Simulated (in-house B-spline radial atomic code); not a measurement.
The Am⁶⁹⁺ ion; electrons: [Ar] 3d8 (open shells shared over both j by 2j + 1). Method: Dirac-Hartree-Fock, average of configuration, Fermi nucleus, basis-set limit; computed with an in-house B-spline radial code.

Wanted: the large and small radial components of the 3p3/2 spinor.

The spinor has κ = −2: the large component has l = 1 and 1 radial node (r = 0.0645 bohr), the small one has l = 2. The small component carries 1.0 % of the norm; ⟨r⟩ = 0.144 bohr and the eigenvalue is −9152 eV.

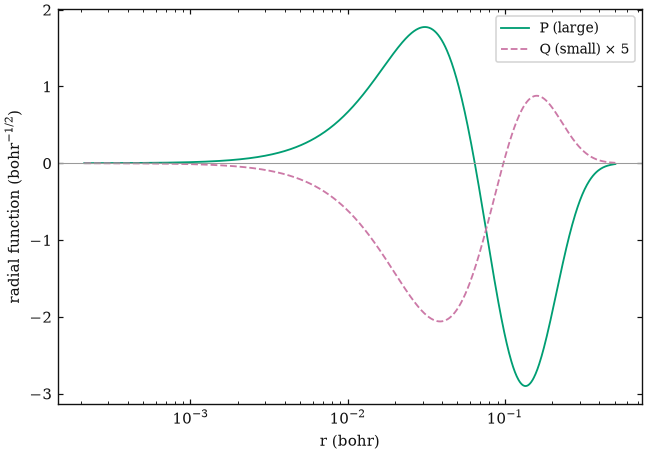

Time and hardware: a run of the calculation behind this took 0.43 s (wall time) on one thread (processor not recorded).
